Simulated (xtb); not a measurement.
**GaH2O2F (SMILES [OH][Ga]([OH])[F]) at 4 levels**

We compute a comparison of 4 runs (GFN-FF, GFN2-xTB, GFN0-xTB, GFN1-xTB) of GaH2O2F. 

The calculation is run with xtb 6.7.1.

1 further run of the same task is left out (set aside as unsound or not needed).

### Step 1. The molecule

GaH2O2F has 6 atoms, charge 0, and is taken as a singlet. SMILES: `[OH][Ga]([OH])[F]`. The shape is that of a PBE0-D4/def2-TZVP optimisation. This is one conformer, not always the lowest.

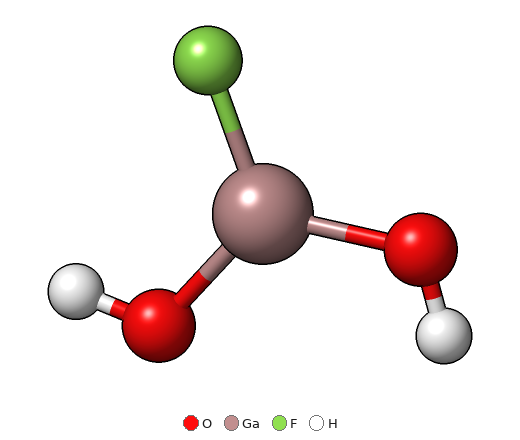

Viewed from a chosen angle; oxygen red, gallium pink, fluorine green, hydrogen white.

### Step 2. Energy and gradient at GFN-FF (run 1)

.CHRG

```
0
```

.UHF

```
0
```

geom.xyz

```xyz
6

O     -0.29720000     1.35100000    -0.57480000
Ga    -0.06820000    -0.34240000    -0.11760000
O      0.79440000    -0.84230000     1.33530000
F     -0.72260000    -1.58880000    -1.14480000
H     -0.78880000     1.45900000    -1.39280000
H      1.12420000    -0.10040000     1.84850000
```

Run with:

```console
$ xtb geom.xyz --grad --gfnff --parallel 1 > run.log
```

What it wrote:

```text
* xtb version 6.7.1
[...]
         ::                     SUMMARY                     ::
         :::::::::::::::::::::::::::::::::::::::::::::::::::::
         :: total energy              -0.661540982933 Eh    ::
         :: gradient norm              0.023551122874 Eh/a0 ::
         ::.................................................::
         :: bond energy               -0.581605127941 Eh    ::
         :: angle energy               0.000298591613 Eh    ::
         :: torsion energy             0.001117521449 Eh    ::
         :: repulsion energy           0.044893813780 Eh    ::
         :: electrostat energy        -0.124814423846 Eh    ::
         :: dispersion energy         -0.001423307138 Eh    ::
         :: HB energy                 -0.000000005407 Eh    ::
         :: XB energy                  0.000000000000 Eh    ::
         :: bonded atm energy         -0.000008045444 Eh    ::
         :: external energy            0.000000000000 Eh    ::
         :: add. restraining           0.000000000000 Eh    ::
         :: total charge               0.000000000000 e     ::
[...]
molecular dipole:
                 x           y           z       tot (Debye)
 q only:        0.050       0.831       0.047       2.120
           -------------------------------------------------
          | TOTAL ENERGY               -0.661540982933 Eh   |
          | GRADIENT NORM               0.023551122874 Eh/α |
           -------------------------------------------------
########################################################################
[WARNING] Runtime exception occurred
-1- gfnff_setup: Could not read topology file.
########################################################################
[...]
```

Standard error:

```text
normal termination of xtb
```

Wall time 0.043 s (1 thread of Intel Xeon Platinum 8259CL at 2.50GHz (Skylake/Cascade Lake), shared host).

### Step 3. Energy and gradient at GFN2-xTB (run 2)

start.xyz

```xyz
6

O     -0.29720000     1.35100000    -0.57480000
Ga    -0.06820000    -0.34240000    -0.11760000
O      0.79440000    -0.84230000     1.33530000
F     -0.72260000    -1.58880000    -1.14480000
H     -0.78880000     1.45900000    -1.39280000
H      1.12420000    -0.10040000     1.84850000
```

Run with:

```console
$ xtb --grad --json --gfn 2 --parallel 1 -- start.xyz > run.log
```

What it wrote:

```text
* xtb version 6.7.1
[...]
          :  # basis functions                  24          :
[...]
          :  # electrons                        24          :
[...]
          :  Hamiltonian                  GFN2-xTB          :
[...]
          :  net charge                          0          :
          :  unpaired electrons                  0          :
[...]
   *** convergence criteria satisfied after 11 iterations ***
[...]
         ::                     SUMMARY                     ::
         :::::::::::::::::::::::::::::::::::::::::::::::::::::
         :: total energy             -15.196904487178 Eh    ::
         :: gradient norm              0.015933582930 Eh/a0 ::
         :: HOMO-LUMO gap              4.465584578041 eV    ::
         ::.................................................::
         :: SCC energy               -15.241778245490 Eh    ::
         :: -> isotropic ES            0.079300671484 Eh    ::
         :: -> anisotropic ES         -0.002284987478 Eh    ::
         :: -> anisotropic XC         -0.001989959950 Eh    ::
         :: -> dispersion             -0.002072407954 Eh    ::
         :: repulsion energy           0.044873758313 Eh    ::
         :: add. restraining           0.000000000000 Eh    ::
         :: total charge               0.000000000000 e     ::
         :::::::::::::::::::::::::::::::::::::::::::::::::::::
[...]
        12        2.0000           -0.4984419             -13.5633 (HOMO)
        13                         -0.3343347              -9.0977 (LUMO)
[...]
     #   Z          covCN         q      C6AA      α(0)
     1   8 O        1.562    -0.395    20.812     6.155
     2  31 Ga       2.232     0.268   211.956    32.649
     3   8 O        1.562    -0.373    20.400     6.094
     4   9 F        0.693    -0.210    11.353     3.978
     5   1 H        0.818     0.354     0.578     1.193
     6   1 H        0.819     0.357     0.570     1.185
[...]
molecular dipole:
                 x           y           z       tot (Debye)
 q only:        0.145       0.950       0.198
   full:        0.091       1.043       0.104       2.673
molecular quadrupole (traceless):
[...]
          | TOTAL ENERGY              -15.196904487178 Eh   |
          | GRADIENT NORM               0.015933582930 Eh/α |
          | HOMO-LUMO GAP               4.465584578041 eV   |
           -------------------------------------------------
[...]
```

Standard error:

```text
normal termination of xtb
```

Run time: 0.042 s. Hardware: 1 thread of Intel Xeon Platinum 8259CL at 2.50GHz (Skylake/Cascade Lake), shared host.

Run 3 isn't shown in full; the table further down has it.

### Step 4. Energy and forces at GFN1-xTB (run 4)

.CHRG is that of step 2.

.UHF is that of step 2.

coord

```
$coord
     -0.561626604239      2.553019994369     -1.086214576435  o
     -0.128879321699     -0.647042225072     -0.222231792256  ga
      1.501198433403     -1.591716314772      2.523351294213  o
     -1.365516097655     -3.002396866805     -2.163358467472  f
     -1.490615967105      2.757110415829     -2.632010546379  h
      2.124430109304     -0.189728502912      3.493158741371  h
$end
```

Run with:

```console
$ xtb --json --grad --gfn 1 -- coord | tee xtb.out
```

What it wrote:

```text
* xtb version 6.7.1
[...]
          :  # basis functions                  26          :
[...]
          :  # electrons                        24          :
[...]
          :  Hamiltonian                  GFN1-xTB          :
[...]
          :  net charge                          0          :
          :  unpaired electrons                  0          :
[...]
   *** convergence criteria satisfied after 8 iterations ***
[...]
         ::                     SUMMARY                     ::
         :::::::::::::::::::::::::::::::::::::::::::::::::::::
         :: total energy             -17.028935195063 Eh    ::
         :: gradient norm              0.025404652417 Eh/a0 ::
         :: HOMO-LUMO gap              6.500132791010 eV    ::
         ::.................................................::
         :: SCC energy               -17.084332203656 Eh    ::
         :: -> electrostatic           0.113547304420 Eh    ::
         :: repulsion energy           0.056424158489 Eh    ::
         :: dispersion energy         -0.001027149896 Eh    ::
         :: halogen bond corr.         0.000000000000 Eh    ::
         :: add. restraining           0.000000000000 Eh    ::
         :: total charge              -0.000000000000 e     ::
         :::::::::::::::::::::::::::::::::::::::::::::::::::::
[...]
        12        2.0000           -0.4906255             -13.3506 (HOMO)
        13                         -0.2517500              -6.8505 (LUMO)
[...]
     #   Z sym  total        # sym  WBO       # sym  WBO       # sym  WBO
 ---------------------------------------------------------------------------
     1   8 o    2.129 --     2 ga   1.145     5 h    0.847
     2  31 ga   3.375 --     3 o    1.170     1 o    1.145     4 f    1.017
     3   8 o    2.143 --     2 ga   1.170     6 h    0.844
     4   9 f    1.149 --     2 ga   1.017
     5   1 h    0.874 --     1 o    0.847
     6   1 h    0.873 --     3 o    0.844
 ---------------------------------------------------------------------------
[...]
          | TOTAL ENERGY              -17.028935195063 Eh   |
          | GRADIENT NORM               0.025404652417 Eh/α |
          | HOMO-LUMO GAP               6.500132791010 eV   |
           -------------------------------------------------
[...]
```

Standard error:

```text
normal termination of xtb
```

It took 0.043 s on 1 thread of Intel Xeon Platinum 8259CL at 2.50GHz (Skylake/Cascade Lake), shared host.

### Step 5. All runs side by side

| run | level | energy (Eh) | dipole moment (D) | dispersion energy (kJ/mol) | largest force (eV/Å) | wall time |
| --- | --- | --- | --- | --- | --- | --- |
| 1 | GFN-FF | -0.661541 | 2.12 | -3.74 | 0.690 | 0.043 s |
| 2 | GFN2-xTB | -15.196904 | 2.67 | -5.44 | 0.493 | 0.042 s |
| 3 | GFN0-xTB | -12.722300 | 2.22 | -2.54 | 0.339 | 0.059 s |
| 4 | GFN1-xTB | -17.028935 | 2.73 | -2.70 | 0.901 | 0.043 s |

### Step 6. Results

| quantity | value |
| --- | --- |
| run 4: total energy | -17.02894 Eh |
| run 4: dipole moment | 2.73 D |
| run 4: HOMO energy | -13.35 eV |
| run 4: LUMO energy | -6.85 eV |
| run 4: HOMO–LUMO gap | 6.50 eV |
| run 4: dispersion energy | -2.70 kJ/mol |
| run 4: largest force on an atom | 0.901 eV/Å |

**Reading.** The dipole moment (its size) runs from 2.12 D (GFN-FF) to 2.73 D (GFN1-xTB). Over runs 2, 3, 4 the HOMO–LUMO gap runs from 4.43 eV (GFN0-xTB) to 6.50 eV (GFN1-xTB). Force-field and semi-empirical energies have zeros of their own, so their totals don't compare. All runs together took 0.19 s, the longest 0.059 s.
